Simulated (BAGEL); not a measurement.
**C4H4F+ (SMILES FC[c+]1cc1): HF/STO-3G (density fitting with qzvpp-jkfit)**

What is the energy change on altering one bond length of C4H4F+ at HF/STO-3G (density fitting with qzvpp-jkfit)? 

Program for the calculation: BAGEL 1.2.2.

6 further runs of the same task are left out: 6 that didn't finish. Runs told in other sessions of the task aren't counted.

### Step 1. The system as given

C4H4F+: 9 atoms, total charge +1, spin state singlet. SMILES: `FC[c+]1cc1`. The coordinates come from a GFN2-xTB relaxation. This is one conformer, not always the lowest.

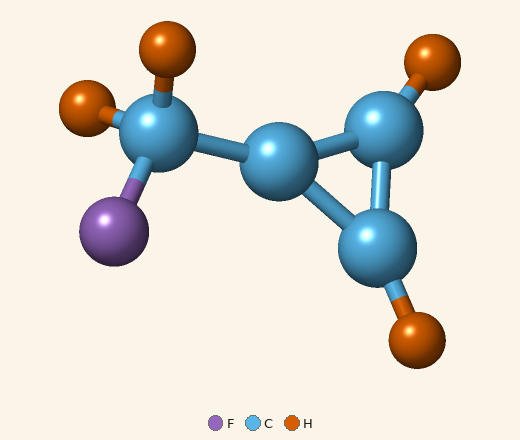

The structure, seen from a chosen angle (fluorine purple, carbon blue, hydrogen orange).

### Step 2. The energy at HF/STO-3G (density fitting with qzvpp-jkfit)

hf.json reads:

```json
{ "bagel": [

{
  "title": "molecule",
  "basis": "sto-3g",
  "df_basis": "qzvpp-jkfit",
  "angstrom": "true",
  "geometry": [
    { "atom": "F", "xyz": [       0.171670,       2.069350,      -0.675800 ] },
    { "atom": "C", "xyz": [       0.566300,       0.794510,      -0.882190 ] },
    { "atom": "C", "xyz": [      -0.031910,      -0.110430,       0.062150 ] },
    { "atom": "C", "xyz": [      -0.233110,      -1.378260,       0.600920 ] },
    { "atom": "C", "xyz": [      -0.876400,      -0.311270,       1.155860 ] },
    { "atom": "H", "xyz": [       1.669520,       0.754920,      -0.811570 ] },
    { "atom": "H", "xyz": [       0.298440,       0.508720,      -1.916950 ] },
    { "atom": "H", "xyz": [      -0.023350,      -2.427940,       0.579900 ] },
    { "atom": "H", "xyz": [      -1.541150,       0.100410,       1.887700 ] }
  ]
},

{
  "title": "hf",
  "charge": 1
},

{
  "title": "print",
  "file": "orbitals.molden",
  "orbitals": "true"
}

]}
```

Command:

```
$ BAGEL_NUM_THREADS=1 BAGEL hf.json > hf.out
```

Standard output:

```text
* using 1 threads per process

  ===============================================================
  ===============================================================

  *** Geometry ***

  { "atom" : "F", "xyz" : [      0.324409,      3.910505,     -1.277077 ] },
  { "atom" : "C", "xyz" : [      1.070152,      1.501406,     -1.667097 ] },
  { "atom" : "C", "xyz" : [     -0.060301,     -0.208682,      0.117446 ] },
  { "atom" : "C", "xyz" : [     -0.440514,     -2.604534,      1.135574 ] },
  { "atom" : "C", "xyz" : [     -1.656156,     -0.588215,      2.184259 ] },
  { "atom" : "H", "xyz" : [      3.154936,      1.426592,     -1.533645 ] },
  { "atom" : "H", "xyz" : [      0.563970,      0.961341,     -3.622510 ] },
  { "atom" : "H", "xyz" : [     -0.044125,     -4.588142,      1.095852 ] },
  { "atom" : "H", "xyz" : [     -2.912351,      0.189747,      3.567236 ] },

  Number of auxiliary basis functions:      449

  Since a DF basis is specified, we compute 2- and 3-index integrals:
    o Being stored without compression. Storage requirement is 0.003 GB

  Number of basis functions:       29
  Number of electrons      :       37

    * METHOD: MOLECULE                             0.24

  *** RHF ***

  === Nuclear Repulsion ===
   152.4636670660

      * DIIS with orbital gradients will be used.

  === RHF iteration (sto-3g) ===
      0       -249.53356237          0.01950600           0.02
      1       -249.64798491          0.00499942           0.02
      2       -249.65488409          0.00168490           0.02
      3       -249.65576907          0.00045256           0.02
      4       -249.65584690          0.00007834           0.02
      5       -249.65584968          0.00001660           0.02
      6       -249.65584980          0.00000207           0.02
      7       -249.65584980          0.00000088           0.02
      8       -249.65584980          0.00000041           0.02
      9       -249.65584980          0.00000008           0.02
     10       -249.65584980          0.00000002           0.02
     11       -249.65584980          0.00000001           0.02
    * SCF iteration converged.

    * Permanent dipole moment:
           (    0.301047,     1.805376,    -0.777654) a.u.

    * METHOD: HF                                   0.35

    * METHOD: PRINT                                0.00

  ===============================================================
```

It took 0.74 s on 1 thread of Arm Neoverse N1, shared host; peak memory 0.084 GiB.

### Step 3. The distorted shape

hf.json reads:

```json
{ "bagel" : [

{
  "title" : "molecule",
  "basis" : "sto-3g",
  "df_basis" : "qzvpp-jkfit",
  "angstrom" : "true",
  "geometry" : [
    { "atom" : "F", "xyz" : [       0.053282,       2.451798,      -0.613884 ] },
    { "atom" : "C", "xyz" : [       0.566300,       0.794510,      -0.882190 ] },
    { "atom" : "C", "xyz" : [      -0.031910,      -0.110430,       0.062150 ] },
    { "atom" : "C", "xyz" : [      -0.233110,      -1.378260,       0.600920 ] },
    { "atom" : "C", "xyz" : [      -0.876400,      -0.311270,       1.155860 ] },
    { "atom" : "H", "xyz" : [       1.669520,       0.754920,      -0.811570 ] },
    { "atom" : "H", "xyz" : [       0.298440,       0.508720,      -1.916950 ] },
    { "atom" : "H", "xyz" : [      -0.023350,      -2.427940,       0.579900 ] },
    { "atom" : "H", "xyz" : [      -1.541150,       0.100410,       1.887700 ] }
  ]
},

{
  "title" : "hf",
  "charge" : 1
},

{
  "title" : "print",
  "file" : "orbitals.molden",
  "orbitals" : "true"
}

]}
```

Command:

```
$ BAGEL_NUM_THREADS=1 BAGEL hf.json > hf.out
```

Standard output:

```text
* using 1 threads per process

  ===============================================================
  ===============================================================

  *** Geometry ***

  { "atom" : "F", "xyz" : [      0.100688,      4.633227,     -1.160073 ] },
  { "atom" : "C", "xyz" : [      1.070152,      1.501406,     -1.667097 ] },
  { "atom" : "C", "xyz" : [     -0.060301,     -0.208682,      0.117446 ] },
  { "atom" : "C", "xyz" : [     -0.440514,     -2.604534,      1.135574 ] },
  { "atom" : "C", "xyz" : [     -1.656156,     -0.588215,      2.184259 ] },
  { "atom" : "H", "xyz" : [      3.154936,      1.426592,     -1.533645 ] },
  { "atom" : "H", "xyz" : [      0.563970,      0.961341,     -3.622510 ] },
  { "atom" : "H", "xyz" : [     -0.044125,     -4.588142,      1.095852 ] },
  { "atom" : "H", "xyz" : [     -2.912351,      0.189747,      3.567236 ] },

  Number of auxiliary basis functions:      449

  Since a DF basis is specified, we compute 2- and 3-index integrals:
    o Being stored without compression. Storage requirement is 0.003 GB

  Number of basis functions:       29
  Number of electrons      :       37

    * METHOD: MOLECULE                             0.24

  *** RHF ***

  === Nuclear Repulsion ===
   143.9207686627

      * DIIS with orbital gradients will be used.

  === RHF iteration (sto-3g) ===
      0       -249.31940489          0.02622477           0.02
      1       -249.53961505          0.01222297           0.02
      2       -249.57367654          0.00224433           0.02
      3       -249.57526730          0.00055886           0.02
      4       -249.57536029          0.00010453           0.02
      5       -249.57536340          0.00002265           0.02
      6       -249.57536369          0.00001003           0.02
      7       -249.57536377          0.00000501           0.02
      8       -249.57536379          0.00000264           0.02
      9       -249.57536380          0.00000067           0.02
     10       -249.57536380          0.00000027           0.02
     11       -249.57536380          0.00000009           0.02
     12       -249.57536380          0.00000003           0.02
     13       -249.57536380          0.00000001           0.02
    * SCF iteration converged.

    * Permanent dipole moment:
           (    0.258133,     1.892374,    -0.743658) a.u.

    * METHOD: HF                                   0.40

    * METHOD: PRINT                                0.00

  ===============================================================
```

Wall time 0.8 s (1 thread of Arm Neoverse N1, shared host); peak memory 0.084 GiB.

### Step 4. Results

At HF/STO-3G (density fitting with qzvpp-jkfit):

```
                                                         quantity          value
                                        first shape: total energy  -249.65585 Eh
                                         first shape: HOMO energy      -16.98 eV
                                         first shape: LUMO energy       -1.12 eV
                                       first shape: HOMO–LUMO gap       15.86 eV
                                    distorted shape: total energy  -249.57536 Eh
                                     distorted shape: HOMO energy      -16.77 eV
                                     distorted shape: LUMO energy       -1.04 eV
                                   distorted shape: HOMO–LUMO gap       15.73 eV
energy change with the F1–C2 bond stretched from 1.350 to 1.755 Å       2.190 eV
```

**Reading.** With the F1–C2 bond stretched from 1.350 to 1.755 Å the energy rises by 2.19 eV (51 kcal/mol). The first shape isn't relaxed at this level, so the change isn't measured from a minimum. The minimal basis adds a large error of its own.
